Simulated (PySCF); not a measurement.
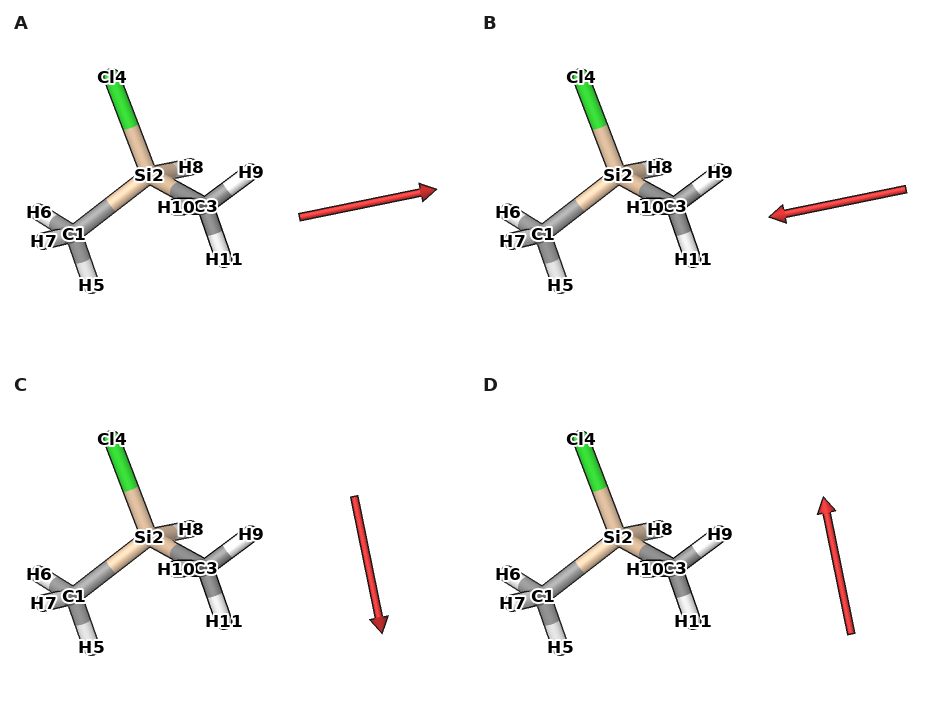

The same molecule four times, each with an arrow. The computed structure is the end point of a PBE0-D3(BJ)/def2-SVP optimisation. No frequency run is at hand to confirm it as a minimum. Properties computed with CAM-B3LYP/def2-SVPD in dichloromethane (IEF-PCM) (PySCF 2.14.0).

**Which arrow points along the dipole moment, from the negative to the positive end?**

C. The dipole moment is 2.90 D; it points from the side of Cl4 to the side of H5, H11 (the outermost atoms at the two ends).

Time and hardware: the TDDFT CAM-B3LYP/def2-SVPD run behind this (11 atoms in its input) took 12 s (wall time) on one thread (processor not recorded).
